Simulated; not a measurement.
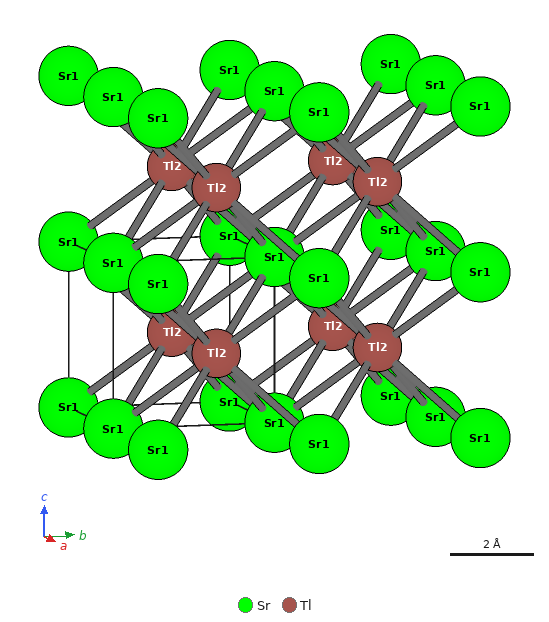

**Figure 1.** The structure as given in the input (ball-and-stick view of the cell of the calculation, repeated 2 × 2 × 2, seen slightly off an axis; atoms are numbered from 1 in the order of the input). An atom can appear more than once, as a periodic image.

**SrTl: single-point calculation**

- system: SrTl (Pm-3m, 2 atoms in the cell)
- method: DFT, r2SCAN, plane waves, PAW, no spin polarisation

The structure was built on a prototype by a generator; it need not be a known phase. Figures and captions count atoms from 1; the log counts them from 0 in places.

**Input**
```yaml
crystal:
  lattice:
    - [4.0320016246, 0.0, 0.0]
    - [0.0, 4.0320016246, 0.0]
    - [0.0, 0.0, 4.0320016246]
  atoms:
    - { symbol: Sr, position: [0.0, 0.0, 0.0] }
    - { symbol: Tl, position: [0.5, 0.5, 0.5] }
basis:
  ecutwfc: 500
  ecutrho_ratio: 4
  precision: f64
kpoints:
  mp_grid: { grid: [8, 8, 8] }
hamiltonian:
  xc: r2scan
scf:
  occupations: { method: gaussian, width: 0.05 }
  algorithm: direct_min
  initial_density: { chi_scale: 0.1 }
  eigensolver: { kind: davidson }
output:
  forces: true
  stress: true
```

Machine: 4 threads of Arm Neoverse V1, 24 GiB of memory available, shared host.

Run as:
```bash
dft run input.yaml --threads 4 --pin off --max-ram 9216MiB --backend cpu --events-out ev --progress --plain --runs-dir out
```

**Output**
```
Engine: dft, aarch64-unknown-linux-gnu
Pseudopotentials: kind: paw
Pseudopotential: Sr, paw, valence charge 10, recommended cutoff 500 eV (meta_gga), Sr.paw
Pseudopotential: Tl, paw, valence charge 13, recommended cutoff 500 eV (meta_gga), Tl.paw
Functional definition: r2SCAN
  parameter k0 = 0.174
  parameter k1 = 0.065
  parameter a1 = 4.9479
  exchange = r2scan_x(k0 = k0, k1 = k1, a1 = a1)
  correlation = r2scan_c
Crystal: 2 atoms, lattice volume = 65.548 Å³
Basis set: ecut = 500 eV, 1743 PW (Γ), exchange–correlation on 120×120×120 points (64 copies of the dense FFT grid, shifted against one another)
Bands: 16, of which v1, the nominal top of the filled ones, is band 12 counted from 1 (11 counted from 0)
Symmetry: 48 space group operations
Space group: Pm-3m (ITA 221), of the structure as read, at distance tolerance 4.0e-5 Å
k-points: 35 of 512
Non-local potential: Sr, projectors of the file, l = 0: 3, l = 1: 2, l = 2: 2
Non-local potential: Tl, projectors of the file, l = 0: 2, l = 1: 2, l = 2: 2, l = 3: 1
PAW form: soft (Blöchl's): semilocal exchange-correlation on the pseudo side does not see the compensation charge
PAW frozen core: Sr, regenerated for the run's functional (the file was generated under x = pbe(κ = 0.804, μ = 0.2195149727645171), c = pbe(β = 0.06672455060314922))
PAW frozen core: Tl, regenerated for the run's functional (the file was generated under x = pbe(κ = 0.804, μ = 0.2195149727645171), c = pbe(β = 0.06672455060314922))
PAW one-centre angular grid: Sr, 302 points (default); XC on 160 Gauss nodes
PAW one-centre angular grid: Tl, 590 points (default); XC on 160 Gauss nodes
Initial density: superposition of atomic densities (chi_scale 0.1, normalization cell, long waves kept (reshape's long-wave potential 0.00 eV rms))
Initial wavefunctions: pseudopotential atomic-orbital guess
Functional: x = r2scan, c = r2scan; τ floored in thin density (d = 2e-4 eV/Å³)
iter 1 solved again at ethr=3.46e-3 eV; its pass at ethr=1.00e-1 eV (dr2=7.95e-1 eV) is discarded
SCF iter   1: F=—  HF=-15014.865096 eV  |F-HF|=—  |Δ(HF+E_count)|=         —  Δρ=2.74e-2  dr2=8.30e-1  dr2_τ=2.13e-2  ethr=3.46e-3  ⟨swp⟩=4.4  Hψ=3140  notcnv=1
preconditioner: auto → Resta (q_TF=auto, 2.291 Å⁻¹)  ε∞=3.2  [insulator: Δε(μ)=0.196 eV  Ē_g=14.124 eV  σ=0.050 eV  W_gap=0.78  n_scr=18 (ndim 8)  ℏωp=21.0 eV  f_vac=0.000  D(μ)=2.21/eV (n_scr^D=18)  ε∞_Penn≈3.2]
SCF iter   2: F=—  HF=-15014.938001 eV  |F-HF|=—  |Δ(HF+E_count)|=   7.29e-2  Δρ=2.30e-2  dr2=4.97e-1  dr2_τ=4.92e-2  ethr=3.46e-3  ⟨swp⟩=5.1  Hψ=1868  notcnv=1  defer=1
iter 3 solved again at ethr=4.12e-5 eV; its pass at ethr=2.16e-3 eV (dr2=9.47e-3 eV) is discarded
SCF iter   3: F=—  HF=-15014.735453 eV  |F-HF|=—  |Δ(HF+E_count)|=   2.03e-1  Δρ=2.93e-3  dr2=8.97e-3  dr2_τ=4.97e-4  ethr=4.12e-5  ⟨swp⟩=4.5  Hψ=2756  notcnv=0  defer=13
SCF iter   4: F=—  HF=-15014.733089 eV  |F-HF|=—  |Δ(HF+E_count)|=   2.36e-3  Δρ=1.79e-4  dr2=2.79e-5  dr2_τ=2.93e-6  ethr=3.90e-5  ⟨swp⟩=3.1  Hψ=1201  notcnv=0  defer=2
SCF iter   5: F=—  HF=-15014.733103 eV  |F-HF|=—  |Δ(HF+E_count)|=   1.37e-5  Δρ=4.81e-5  dr2=1.94e-6  dr2_τ=1.77e-7  ethr=1.21e-7  ⟨swp⟩=4.3  Hψ=1374  notcnv=0  defer=1
SCF iter   6: F=—  HF=-15014.733102 eV  |F-HF|=—  |Δ(HF+E_count)|=   5.65e-7  Δρ=8.47e-6  dr2=8.32e-8  dr2_τ=5.95e-9  ethr=8.43e-9  ⟨swp⟩=3.4  Hψ=1223  notcnv=0  defer=1
SCF iter   7: F=-15014.733102 eV  HF=-15014.733102 eV  |F-HF|=6.44e-10  |Δ(HF+E_count)|=   2.24e-8  Δρ=9.31e-7  dr2=7.87e-10  dr2_τ=8.00e-11  ethr=3.62e-10  ⟨swp⟩=3.1  Hψ=1150  notcnv=0  defer=2
the search or the solves at the SCF's close seem to have found levels that the self-consistency loop had missed (the run counts 2). By its estimate they hold under 1e-12 electrons; where the run keeps them, the occupations were computed again with them
SCF 1 converged in 7 iterations: F = -15014.733102 eV  dr2 = 7.87e-10
  Residual-converged pass: ⟨swp⟩=3.9  Hψ=1430  notcnv=0  max |occ|·‖R‖ = 6.6e-6 eV (tolerance 6.7e-6 eV)  dr2=7.95e-10  dr2_τ=1.26e-10  dr2_onsite=1.26e-10  max |Δocc| = 1.9e-9
  greatest PAW one-centre occupation: 0.989 electrons in one spin orbital (limit 2), on the Sr atom at site 0 (counted from 0), in its partial waves of l = 0
SCF converged after 7 iterations
Stability not checked: this state was not tested for a lower state beside it, because a direct minimisation reached the state, and no test of it is asked (direct_minimisation; see scf.lower_state_search)
Free energy (F): -15014.733102 eV
Harris-Foulkes:  -15014.733102 eV  (|F-HF|=6.44e-10)
Internal energy: -15014.730544 eV  (E = F + TS)
E sigma→0 (E₀):  -15014.731823 eV
Entropy (-TS):   -0.002558 eV (-1.279 meV/atom)
Fermi energy:    9.045941 eV
--- Per-component energies (eV) ---
  E_band       = -113.976240
  E_kinetic    = 580.592296
  E_local      = -1600.645754  (includes V_loc(G=0)·N_el)
  E_nonlocal   = 517.810019
  E_hartree    = 511.867168
  E_xc         = -381.277453
  E_vxc        = -333.883527  (∫ρ·V_xc dr)
  E_paw        = -12908.770455  (= ΣΔE_a)
  E_vpaw       = -323.370298  (= ΣTr[D̂ρ^β])
  E_aug_tail   = 0.000017  (compensation charges beyond the density's cutoff)
  E_vtau       = 21.785707  (kinetic-family band-sum trace: ∫τ·v_τ [+ j·A + Jᵃ·Aᵃ] dr)
  E_ewald      = -1735.200105
  E_core_change = 0.893724  (= ΣΔE_core)
  E_smearing   = -0.002558  (= −TS)
  E_closure    = -0.000000  (closes the sum)
  Σ components = -15014.733102   (vs F -15014.733102, Δ=0.00e0)
--- Forces (eV/Å), atoms counted from 1 ---
  atom   1  Sr    -0.00000000     0.00000000    -0.00000000
  atom   2  Tl     0.00000000    -0.00000000     0.00000000
  max |Σ_I F_I| component: 1.54e-28 eV/Å
--- Stress (GPa, compression-positive) ---
        0.729407      -0.000000       0.000000
       -0.000000       0.729407       0.000000
       -0.000000       0.000000       0.729407
  P = ⅓ Tr σ = 0.7294 GPa (7.294 kbar)
--- Band table (eV; the first three rows and the last of 35) ---
  k-point 0: bands = ["-28.1618", "-9.4965", "-9.4965", "-9.4965", "-2.9562", "-2.9562", "-2.8230", "-2.8230", "-2.8230", "0.7111", "10.5555", "10.5555", "12.0149", "12.0149", "12.0149", "14.2157"]
  k-point 1: bands = ["-28.1601", "-9.5307", "-9.4945", "-9.4945", "-2.9536", "-2.9306", "-2.8271", "-2.8271", "-2.8217", "0.8732", "9.7433", "10.6109", "11.7720", "11.7720", "11.9709", "14.5337"]
  k-point 2: bands = ["-28.1561", "-9.6119", "-9.4898", "-9.4898", "-2.9473", "-2.8690", "-2.8367", "-2.8367", "-2.8186", "1.3265", "8.0853", "10.7566", "11.3134", "11.3134", "12.7057", "14.5329"]
  k-point 34: bands = ["-28.1293", "-9.6556", "-9.6556", "-9.6556", "-2.8882", "-2.8882", "-2.8882", "-2.6767", "-2.6767", "4.1487", "7.4635", "7.4635", "7.4635", "13.8275", "13.8275", "13.8275"]
```

**Key numbers**

- outcome: converged
- space group (tolerance 0.01 Å): Pm-3m (221)
- electrons treated: 23
- free energy: −15014.7331 eV
- Fermi energy: 9.046 eV
- pressure: 0.73 GPa
- largest force (length of the vector): under 0.001 eV/Å
- wall time: 6.3 s (CPU time 22 s)
- peak memory: 0.46 GiB

**Remarks**

Settings chosen away from the usual ones: scf.algorithm = "direct_min", scf.initial_density.chi_scale = 0.1, scf.eigensolver.kind = "davidson", basis.precision = "f64". Spin–orbit coupling is left out, which matters for Tl.
